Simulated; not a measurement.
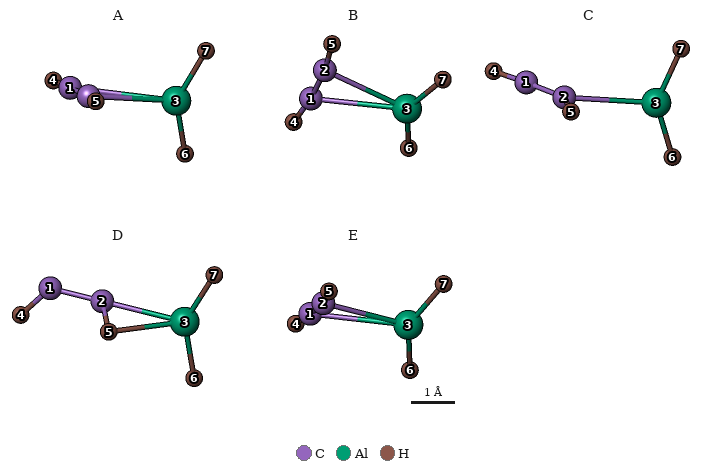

5 geometries from one relaxation of C2H4Al (charge +1), in shuffled order. A ball-and-stick model, seen at a tilt.

Computed with an electronic-structure code, RKS PBE-D4/def2-SVP. Set-up: force threshold 0.03 eV/Å; at most 250 steps.

### Put them in the order of the run, from the start to the converged end.

D, C, A, E, B. They are steps 0, 5, 9, 12, 17, at +2.219 eV, +0.482 eV, +0.252 eV, +0.087 eV relative to the last. After 17 geometry steps the energy has fallen by 2.219 eV. Largest force component: 2.6 eV/Å at the start, 0.009 eV/Å at the end. H5 moves most after the best rigid fit: 1.83 Å. Largest moves by element: H 1.83 Å, C 0.95 Å, Al 0.42 Å. Near-neighbour distances that change, for instance: C1–Al3 3.279 → 2.288 Å, Al3–H5 1.908 → 2.889 Å, C2–Al3 2.008 → 2.292 Å, C1–C2 1.270 → 1.235 Å. Bond angles that change, for instance: C1–C2–Al3 180.0° → 74.2°, C1–C2–H5 110.9° → 173.5°, C2–C1–H4 121.2° → 173.3°.

The run behind this (7 atoms in its input) took 19 s on 2 threads of Intel Xeon Platinum 8259CL. Launch command: `dft run in.yaml --threads 2 --pin off --events-out ev --progress --plain --max-ram 4352MiB`. The host was shared, so the time is rough. The program was a development build.
